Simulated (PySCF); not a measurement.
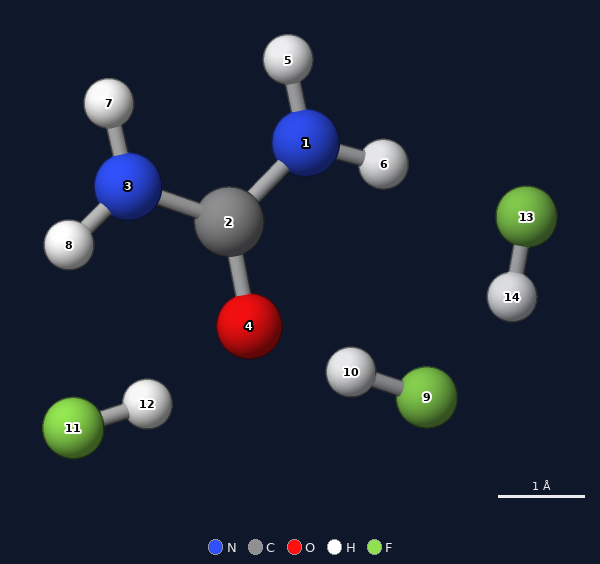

Figure 1. The structure as given in the input (ball-and-stick view, seen at a tilt; atoms are numbered from 1 in the order of the input).

NMR shielding calculation of CH₇F₃N₂O

System: CH₇F₃N₂O.
Method: GIAO PBE0/pcSseg-1 NMR shielding, non-relativistic, gas phase (PySCF 2.14.0).

The geometry comes from this level: GFN2-xTB, proton held. Figures and captions count atoms from 1; the log counts them from 0 in places.

### Input file
```
{"job": {"kind": "nmr", "xc": "PBE0", "basis": "pcSseg-1", "pop": false, "iso": false}, "charge": 0, "multiplicity": 1, "parts": [{"atoms": "0-7", "charge": 0, "multiplicity": 1}, {"atoms": "8-9", "charge": 0, "multiplicity": 1}, {"atoms": "10-11", "charge": 0, "multiplicity": 1}, {"atoms": "12-13", "charge": 0, "multiplicity": 1}]}
N     -0.648770    -0.594600     0.844530
C      0.089540     0.169940     0.037900
N      0.793640    -0.432060    -0.932560
O      0.139530     1.414330     0.164310
H     -0.676970    -1.591260     0.731320
H     -1.196790    -0.199800     1.597390
H      0.771550    -1.426480    -1.064180
H      1.352200     0.131360    -1.555580
F     -1.113360     2.584050     1.847780
H     -0.567900     2.143710     1.125750
F      1.644600     2.259760    -1.650770
H      1.048790     2.123180    -0.900570
F     -2.185360     0.681380     2.968350
H     -1.937790     1.582440     2.764060
```

The first line tells a small driver script what to run in PySCF; the rest is the geometry in Å.

Command:
```bash
OMP_NUM_THREADS=1 python <driver script> task.json out
```

### Log
```
coarse grid: 11896 points
cycle   1  E = -525.8460507902  dE =  6.689e-01  |g| = 1.050e+00  |ddm| = 2.882e+00
cycle   2  E = -525.7057855447  dE =  1.403e-01  |g| = 1.435e+00  |ddm| = 1.355e+00
cycle   3  E = -526.0183866537  dE = -3.126e-01  |g| = 1.925e-01  |ddm| = 8.401e-01
cycle   4  E = -526.0245789099  dE = -6.192e-03  |g| = 5.574e-02  |ddm| = 1.344e-01
cycle   5  E = -526.0250628670  dE = -4.840e-04  |g| = 1.221e-02  |ddm| = 3.230e-02
cycle   6  E = -526.0250898589  dE = -2.699e-05  |g| = 3.221e-03  |ddm| = 9.235e-03
cycle   7  E = -526.0250917036  dE = -1.845e-06  |g| = 5.983e-04  |ddm| = 1.958e-03
final grid: 116816 points
cycle   8  E = -526.0826784915  dE = -5.960e-05  |g| = 1.024e-02  |ddm| = 2.104e-02
cycle   9  E = -526.0826484511  dE =  3.004e-05  |g| = 1.651e-02  |ddm| = 1.456e-02
cycle  10  E = -526.0826971765  dE = -4.873e-05  |g| = 1.688e-03  |ddm| = 9.484e-03
cycle  11  E = -526.0826976647  dE = -4.882e-07  |g| = 2.332e-04  |ddm| = 1.029e-03
cycle  12  E = -526.0826976711  dE = -6.416e-09  |g| = 1.226e-04  |ddm| = 1.710e-04
cycle  13  E = -526.0826976734  dE = -2.335e-09  |g| = 2.037e-05  |ddm| = 7.074e-05
cycle  14  E = -526.0826976735  dE = -6.696e-11  |g| = 4.931e-06  |ddm| = 1.430e-05
```

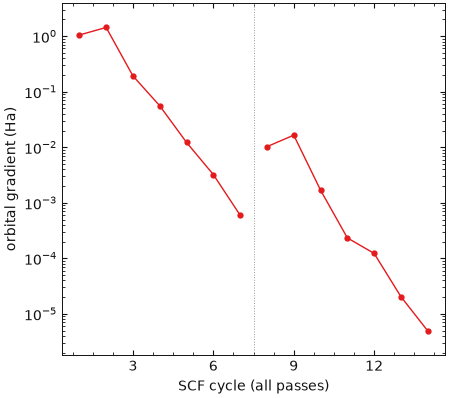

Figure 2. Convergence of the self-consistent field: orbital gradient against the SCF cycle. The dotted line marks the change from a coarse to the final integration grid. The first 7 cycles use a coarse grid, the final grid takes over at cycle 8, and the field converges after 14 cycles in all.

```
converged SCF energy = -526.0826976735

GIAO shielding tensors (ppm)
atom      isotropic    diamagn.    paramagn.     s11        s22        s33       span
  0 N      172.730     324.391    -151.661    107.972    174.496    235.722    127.750
  1 C       23.199     242.925    -219.726    -29.644     -2.154    101.396    131.039
  2 N      175.606     323.418    -147.813    113.135    171.666    242.015    128.881
  3 O      124.155     400.303    -276.147     32.555     58.813    281.098    248.542
  4 H       27.806      32.721      -4.915     22.002     26.474     34.942     12.940
  5 H       24.767      30.149      -5.382     15.173     20.446     38.681     23.508
  6 H       27.830      32.447      -4.617     22.222     26.023     35.246     13.023
  7 H       25.986      30.595      -4.609     17.876     25.173     34.909     17.034
  8 F      392.670     472.998     -80.327    310.812    382.811    484.388    173.576
  9 H       17.513      23.250      -5.737      0.430      5.610     46.500     46.070
 10 F      402.860     471.417     -68.557    318.528    365.074    524.979    206.452
 11 H       22.059      26.038      -3.978      7.264     12.249     46.665     39.402
 12 F      412.655     469.658     -57.004    336.740    388.733    512.490    175.750
 13 H       23.267      27.609      -4.342     10.200     14.822     44.777     34.577
```

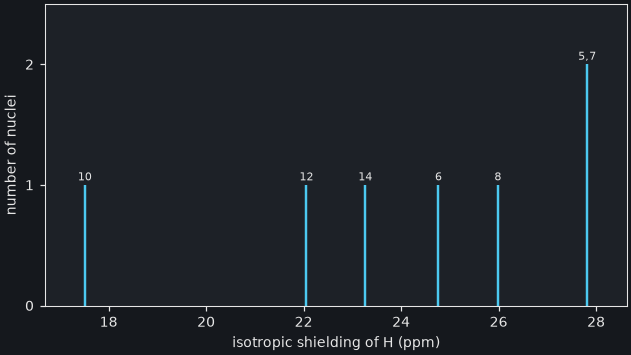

Figure 3. Isotropic shieldings of the hydrogen nuclei in this fixed geometry, labelled by atom number; shielding grows to the right, so chemical shift grows to the left. The least shielded is H10 (17.5 ppm), the most shielded H7 (27.8 ppm).

### Results in brief

```csv
quantity,value
outcome,converged
total energy,−526.082698 hartree
HOMO,−9.01 eV
LUMO,0.22 eV
dipole moment,6.23 D
"isotropic shielding, N",172.7 to 175.6 ppm
"isotropic shielding, C",23.2 ppm
"isotropic shielding, O",124.2 ppm
"isotropic shielding, H",17.5 to 27.8 ppm
"isotropic shielding, F",392.7 to 412.7 ppm
hardware,"1 CPU thread, shared host"
wall time,18 s
peak memory,0.72 GiB
```

Hardware: one thread of AMD EPYC 7R43. The machine was shared with other jobs.
